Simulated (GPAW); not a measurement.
# InP: optical spectrum from first principles

Wanted: where InP starts to absorb, how strongly, and its refractive index. The cell comes from an older database entry, whose edges can differ from later determinations, mostly by under a per cent.

Method: DFT, LDA, plane-wave PAW (GPAW data sets), scalar-relativistic, RPA, optical limit, in GPAW 26.7.0.

The database entry behind the starting cell differs from later determinations by our own check (0.1 to 0.3 % short, probably kX units), so it need not match the best structure at ambient conditions.

### Step 1. Set-up

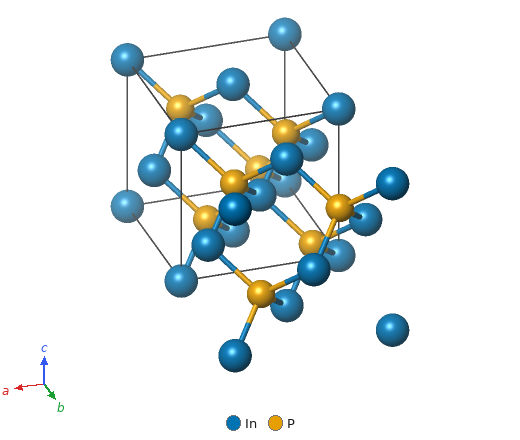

Start, viewed from a free direction; indium blue, phosphorus orange. 1×2×1 cells are drawn. This picture shows the conventional cell, with its axes. Bonds to atoms that aren't drawn are left out. Some periodic images of atoms are drawn too.

As a file:

```cif
data_structure
_symmetry_space_group_name_H-M 'P 1'
_symmetry_Int_Tables_number 1
_cell_length_a 4.1444
_cell_length_b 4.1444
_cell_length_c 4.1444
_cell_angle_alpha 60.000
_cell_angle_beta 60.000
_cell_angle_gamma 60.000
_cell_volume 50.33
loop_
_atom_site_label
_atom_site_type_symbol
_atom_site_fract_x
_atom_site_fract_y
_atom_site_fract_z
_atom_site_occupancy
In1 In 0.00000 0.00000 0.00000 1
P2 P 0.75000 0.75000 0.75000 1
```

### Step 2. Ground state

First the ground state: is it a metal or has it a gap?

This step: DFT, LDA, plane-wave PAW (GPAW data sets), scalar-relativistic, ground state (GPAW 26.7.0).

Input file gs.py:

```python
from ase import Atoms
from ase.dft.bandgap import bandgap
from gpaw import GPAW, PW, FermiDirac

atoms = Atoms(['In', 'P'],
              cell=[[0.000000000000, 2.930500000000, 2.930500000000],
                    [2.930500000000, 0.000000000000, 2.930500000000],
                    [2.930500000000, 2.930500000000, 0.000000000000]],
              scaled_positions=[[0.000000000000, 0.000000000000, 0.000000000000],
                                [0.750000000000, 0.750000000000, 0.750000000000]],
              pbc=[True, True, True])
atoms.calc = GPAW(mode=PW(400), xc='LDA', kpts={'size': (7, 7, 7), 'gamma': True},
                  occupations=FermiDirac(0.05), maxiter=150, txt='gs.txt')
print('energy (eV)', atoms.get_potential_energy())
print('Fermi level (eV)', atoms.calc.get_fermi_level())
print('valence electrons', atoms.calc.get_number_of_electrons())
print('gap (eV)', bandgap(atoms.calc, output=None)[0])
print('direct gap (eV)', bandgap(atoms.calc, direct=True, output=None)[0])
atoms.calc.write('gs.gpw')
```

Launch:

```sh
$ OMP_NUM_THREADS=1 python gs.py
```

Numbers of over 12 decimals in the logs are rounded to 6 here.

Output:

```text
__  _  _
 | _ |_)|_||  |
 |__||  | ||/\| - 26.7.0

Versions:
  Python: 3.12.14
  ASE:    3.29.0
  Numpy:  2.5.5
  Scipy:  1.18.1
  Libxc:  7.0.0

Input parameters:
  mode=PW(ecut=400.0),
  kpts=MonkhorstPack(size=(7, 7, 7), gamma=True),
  maxiter=150,
  occupations=Occupations(name='fermi-dirac', width=0.05, fixmagmom=False),
  xc=XC(name='LDA')

Diagonalizing LCAO Hamiltonian
Converting LCAO to pw mode

                     P

       In

Atoms  # Å, Bohr magnetons
|   | symbol |        x |        y |        z |    initial magnetic moments |
| 0 |     In | 0.000000 | 0.000000 | 0.000000 | ( 0.0000,  0.0000,  0.0000) |
| 1 |      P | 4.395750 | 4.395750 | 4.395750 | ( 0.0000,  0.0000,  0.0000) |

Unit cell  # Å
| periodic |        x |        y |        z |  lengths |    angles |
|      yes | 0.000000 | 2.930500 | 2.930500 | 4.144353 | 60.000000 |
|      yes | 2.930500 | 0.000000 | 2.930500 | 4.144353 | 60.000000 |
|      yes | 2.930500 | 2.930500 | 0.000000 | 4.144353 | 60.000000 |

Number of symmetries: 24
Symmetry operations  # r_c * U_cc + t_c -> r_c
|    | kind |            matrix            |
|  0 |  E   |  1, 0, 0,  0, 1, 0,  0, 0, 1 |
|  1 |  σ   |  1, 0, 0,  0, 0, 1,  0, 1, 0 |
|  2 |  σ   |  1, 0,-1,  0, 1,-1,  0, 0,-1 |
|  3 |  C3  |  1, 0,-1,  0, 0,-1,  0, 1,-1 |
|  4 |  C3  |  1,-1, 0,  0,-1, 1,  0,-1, 0 |
|  5 |  σ   |  1,-1, 0,  0,-1, 0,  0,-1, 1 |
|  6 |  σ   |  0, 1, 0,  1, 0, 0,  0, 0, 1 |
|  7 |  C3  |  0, 1, 0,  0, 0, 1,  1, 0, 0 |
|  8 |  C2  |  0, 1,-1,  1, 0,-1,  0, 0,-1 |
|  9 |  S4  |  0, 1,-1,  0, 0,-1,  1, 0,-1 |
| 10 |  C3  |  0, 0, 1,  1, 0, 0,  0, 1, 0 |
| 11 |  σ   |  0, 0, 1,  0, 1, 0,  1, 0, 0 |
| 12 |  S4  |  0, 0,-1,  1, 0,-1,  0, 1,-1 |
| 13 |  C3  |  0, 0,-1,  0, 1,-1,  1, 0,-1 |
| 14 |  S4  |  0,-1, 1,  1,-1, 0,  0,-1, 0 |
| 15 |  C2  |  0,-1, 1,  0,-1, 0,  1,-1, 0 |
| 16 |  C3  |  0,-1, 0,  1,-1, 0,  0,-1, 1 |
| 17 |  S4  |  0,-1, 0,  0,-1, 1,  1,-1, 0 |
| 18 |  S4  | -1, 1, 0, -1, 0, 1, -1, 0, 0 |
| 19 |  C3  | -1, 1, 0, -1, 0, 0, -1, 0, 1 |
| 20 |  C3  | -1, 0, 1, -1, 1, 0, -1, 0, 0 |
| 21 |  S4  | -1, 0, 1, -1, 0, 0, -1, 1, 0 |
| 22 |  σ   | -1, 0, 0, -1, 1, 0, -1, 0, 1 |
| 23 |  C2  | -1, 0, 0, -1, 0, 1, -1, 1, 0 |

BZ-sampling:
  Number of BZ points: 343
  Number of IBZ points: 20

  Monkhorst-Pack size: [7, 7, 7]
  Monkhorst-Pack shift: [0, 0, 0]

K-points  # in reciprocal-cell coordinates
|     |                                coordinates |     weight |
|   0 | (  0.00000000,   0.00000000,   0.00000000) | 0.00291545 |
|   1 | (  0.14285714,   0.14285714,   0.00000000) | 0.01749271 |
|   2 | (  0.14285714,   0.14285714,   0.14285714) | 0.02332362 |
|   3 | (  0.28571429,   0.14285714,   0.14285714) | 0.03498542 |
|   4 | (  0.28571429,   0.28571429,   0.00000000) | 0.01749271 |
|   5 | (  0.28571429,   0.28571429,   0.14285714) | 0.06997085 |
|   6 | (  0.28571429,   0.28571429,   0.28571429) | 0.02332362 |
|   7 | (  0.42857143,  -0.28571429,  -0.28571429) | 0.03498542 |
|   8 | (  0.42857143,   0.28571429,  -0.42857143) | 0.13994169 |
|   9 | (  0.42857143,   0.28571429,  -0.28571429) | 0.06997085 |
| ... |                                            |            |
|  19 | (  0.42857143,   0.42857143,   0.42857143) | 0.02332362 |

Plane wave coefficients: 941
Cutoff: 400.0 eV

Spin-components: 1 (collinear spins)
Bands:           13
Projectors:      11
Spin-degeneracy: 2
Datatype:        complex128

Parallelization:
  kpt:    1
  domain: 1
  band:   1

Density:
  Valence electrons: 18.0
  Components: 1
  Grid points: [20 20 20]
  Charge: 0.0  # |e|

Potential:
  Grid points: [20 20 20]

species:
  In:
    name:    Indium
    id:
    Z:       49.0
    valence: 13
    core:    36
    charge:  0.0  # [|e|]
    compensation charges:
      type: gauss
      rc: 0.36  # [Å]
      lmax: 2
    cutoffs:
      filter: 2.09  # [Å]
      core: 2.48  # [Å]
    projectors
    | kind |    occ | energy [eV] | rcut [Å] |
    |   5s |  2.000 |      -8.474 |    1.185 |
    |   5p |  1.000 |      -2.700 |    1.244 |
    |   4d | 10.000 |     -18.723 |    1.148 |
    |    s |        |      18.738 |    1.185 |
    |    p |        |      24.512 |    1.244 |
    |    d |        |       8.489 |    1.148 |

    Using partial waves for In as LCAO basis

  P:
    name:    Phosphorus
    id:
    Z:       15.0
    valence: 5
    core:    10
    charge:  0.0  # [|e|]
    compensation charges:
      type: gauss
      rc: 0.30  # [Å]
      lmax: 2
    cutoffs:
      filter: 1.69  # [Å]
      core: 1.81  # [Å]
    projectors
    | kind |    occ | energy [eV] | rcut [Å] |
    |   3s |  2.000 |     -14.015 |    0.953 |
    |   3p |  3.000 |      -5.596 |    0.953 |
    |    s |        |      13.197 |    0.953 |
    |    p |        |      21.615 |    0.953 |
    |    d |        |       0.000 |    0.953 |

    Using partial waves for P as LCAO basis

Reference energy: -169106.896229  # eV

eigensolver:
  PPCG
  Converge bands: occupied
  niter=2

density mixing:
  MSR1-Mixer
  Pratt-step length: 0.05
  Maximum mixing coefficient: 0.75
  Old densities: 10
  SVD Regularization: 0.005
  Good broyden scale: 1.0
  Trust region scale: 1.0
  Backstep threshold: 4.0
  History deletion threshold: 6.0
  Fourier metric: weight=20.0, sigma=0.015

occupation numbers:
  Fermi-Dirac:
    width: 0.0500  # eV

poisson solver:
  ecut: 3200.0  # eV

xc functional:
  name: None

convergence criteria:
- Maximum [total energy] change in last 3 cyles: 0.0005 eV / valence electron
- Maximum integral of absolute [dens]ity change: 0.0001 electrons / valence electron
- Maximum integral of absolute [eigenst]ate change: 4e-08 eV^2 / valence electron
maximum number of iterations: 150

SCF iterations
|iter     |      energy | eigst |  dens |
|iter:   1||  -10.124206 | -0.31 |       |
|iter:   2||  -10.051819 | -2.14 | -1.13 |
|iter:   3||   -9.759368 | -1.63 | -1.17 |
|iter:   4||   -9.751637 | -3.12 | -1.73 |
|iter:   5||   -9.750976c| -3.85 | -2.29 |
|iter:   6||   -9.750998c| -5.09 | -2.96 |
|iter:   7||   -9.751001c| -6.20 | -3.53 |
|iter:   8||   -9.751001c| -7.43c| -4.35c|

Converged in 8 steps
SCF loop duration: 3.266 s (0.408 s/step)
Energy contributions relative to reference atoms: (reference = -169106.896229)

Energy contributions:
  Kinetic:          20.475852
  Coulomb:         -19.033230
  Zero:              0.282592
  External:          0.000000
  Xc:              -11.476189
  Entropy:          -0.000053
  Spinorbit:         0.000000
  ----------------------------
  Free energy:      -9.751027
  Extrapolated:     -9.751001

dipole moment: (-17.011254, -17.011254, -17.011254)  # |e|*Ang

Fermi level: 4.942
Eigenvalues  # (at kpt = [0.000, 0.000, 0.000])
| band index |      eig [eV] | occ [0-2] |
|          0 |        -9.398 |     2.000 |
|          1 |        -9.398 |     2.000 |
|          2 |        -9.398 |     2.000 |
|          3 |        -9.240 |     2.000 |
|          4 |        -9.240 |     2.000 |
|          5 |        -6.891 |     2.000 |
|          6 |         4.677 |     1.990 |
|          7 |         4.677 |     1.990 |
|          8 |         4.677 |     1.990 |
|          9 |         5.149 |     0.031 |
|         10 |         8.608 |     0.000 |
|         11 |         8.608 |     0.000 |
|         12 |         8.608 |     0.000 |

Gap: 0.472 eV
Transition (v -> c):
  (s=0, k=0, n=8, [0.00, 0.00, 0.00]) -> (s=0, k=0, n=9, [0.00, 0.00, 0.00])
No difference between direct/indirect transitions

--- standard output ---
energy (eV) -9.751001
Fermi level (eV) 4.941848
valence electrons 18.0
gap (eV) 0.471787
direct gap (eV) 0.471787
```

Run time: 4.7 s. Hardware: 1 thread of Arm Neoverse V1, shared host; peak memory 0.13 GiB.

Read-outs, printed or worked out from the files:

- energy: -9.751 eV
- Fermi energy: 4.942 eV
- gap on the k-mesh: 0.4718 eV
- direct gap on the mesh: 0.4718 eV
- electrons: 18

There is a gap, 0.47 eV on this mesh (points off the mesh can give less), so no carriers' term is needed.

### Step 3. Bands for the response

The response needs many more empty bands than the density does.

This step: DFT, LDA, plane-wave PAW (GPAW data sets), scalar-relativistic, bands at fixed density (GPAW 26.7.0).

Input file nscf.py:

```python
from ase.dft.bandgap import bandgap
from gpaw import GPAW, FermiDirac

calc = GPAW('gs.gpw').fixed_density(kpts={'size': (16, 16, 16), 'gamma': True}, nbands=41, convergence={'bands': 35},
                                    occupations=FermiDirac(0.001), txt='nscf.txt')
print('gap (eV)', bandgap(calc, output=None)[0])
print('direct gap (eV)', bandgap(calc, direct=True, output=None)[0])
print('top band over the Fermi level (eV)', min(calc.get_eigenvalues(kpt=k)[34] for k in range(len(calc.get_ibz_k_points()))) - calc.get_fermi_level())
calc.write('full.gpw', mode='all')
```

Launch:

```sh
$ OMP_NUM_THREADS=1 python nscf.py
```

Output:

```text
Diagonalizing LCAO Hamiltonian
Converting LCAO to pw mode
convergence criteria:
- Maximum integral of absolute [eigenst]ate change: 4e-08 eV^2 / valence electron
maximum number of iterations: 150

SCF iterations
|iter     |      energy | eigst |  dens |
|iter:   1||             | +3.40 |       |
|iter:   2||             | +1.94 |       |
|iter:   3||             | +0.96 |       |
|iter:   4||             | +0.05 |       |
|iter:   5||             | -0.73 |       |
|iter:   6||             | -1.46 |       |
|iter:   7||             | -2.15 |       |
|iter:   8||             | -2.79 |       |
|iter:   9||             | -3.49 |       |
|iter:  10||             | -4.12 |       |
|iter:  11||             | -4.78 |       |
|iter:  12||             | -5.40 |       |
|iter:  13||             | -6.05 |       |
|iter:  14||             | -6.63 |       |
|iter:  15||             | -7.22 |       |
|iter:  16||             | -7.73c|       |
SCF steps: 16
  __  _  _
 | _ |_)|_||  |
 |__||  | ||/\| - 26.7.0

Versions:
  Python: 3.12.14
  ASE:    3.29.0
  Numpy:  2.5.5
  Scipy:  1.18.1
  Libxc:  7.0.0

Input parameters:
  mode=PW(ecut=400.0),
  convergence={'bands': 35},
  gpts=array([20, 20, 20]),
  kpts=MonkhorstPack(size=(16, 16, 16), gamma=True),
  maxiter=150,
  nbands=41,
  occupations=Occupations(name='fermi-dirac', width=0.001, fixmagmom=False),
  parallel={},
  xc=XC(name='LDA')

--- standard output ---
gap (eV) 0.471787
direct gap (eV) 0.471787
top band over the Fermi level (eV) 29.503343
```

Wall time 2.1 min (1 thread); peak memory 0.25 GiB.

[end of part 1 of 2]

[Machine, clock and banner lines and Python warnings are left out of the logs.]

[Logs are printed without paths, hosts, clocks, repeated set-up lines and the standing remarks that a program may print on its own settings, such as how far it seeks lower states.]

[Hosts, paths, dates, database ids (printed as entryN), source tags and the programs' standing remarks are cut or masked in the printed files.]
